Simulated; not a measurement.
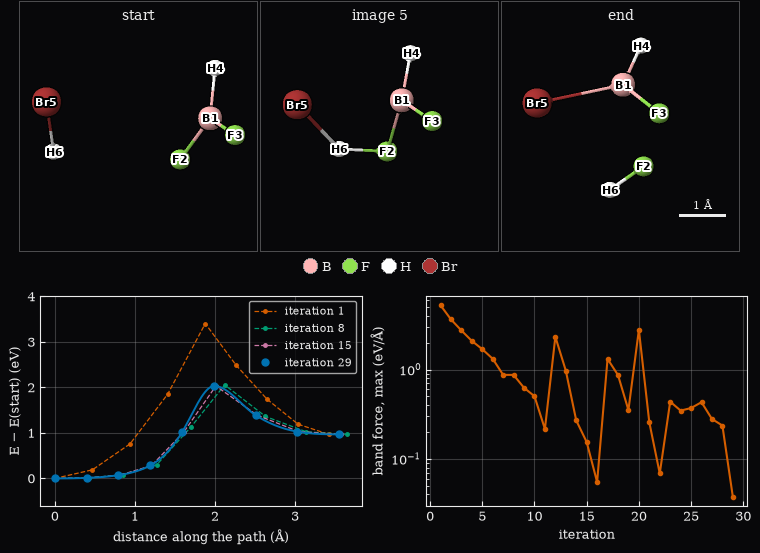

NEB run on BH₂BrF₂, made up at the start of BHF2 and HBr. Images are numbered from 0 (start) to 8 (end). The plot follows the band through its iterations. The picture is a ball-and-stick view, seen at a tilt.

Computed with RHF/def2-SVP. Settings: 7 movable images; climbing image; force threshold 0.05 eV/Å; iteration limit 60; starting path through a guess of the saddle point.

Did the band converge, and can the barrier be trusted?

Answer. The result is final at these settings. The band converged in 29 iterations. The largest component of the band force went from 5.3 to 0.038 eV/Å. The climbing image converged on the top of the path. Its vibrational analysis gives one imaginary mode (1305i cm⁻¹), as a transition state must have. The first iteration put the highest image at 3.41 eV. The highest point, image 5, lies 2.03 eV above the start and 1.06 eV above the end; the end is at +0.97 eV relative to the start.

Limits of the set-up: the start holds two separate molecules, 2.9 Å apart at their closest, whose relative position is a soft coordinate and is computed without a dispersion correction; Hartree-Fock leaves out electron correlation.

The run took 4.8 min on 1 thread of Arm Neoverse V1 (shared host), peak memory 0.16 GiB.
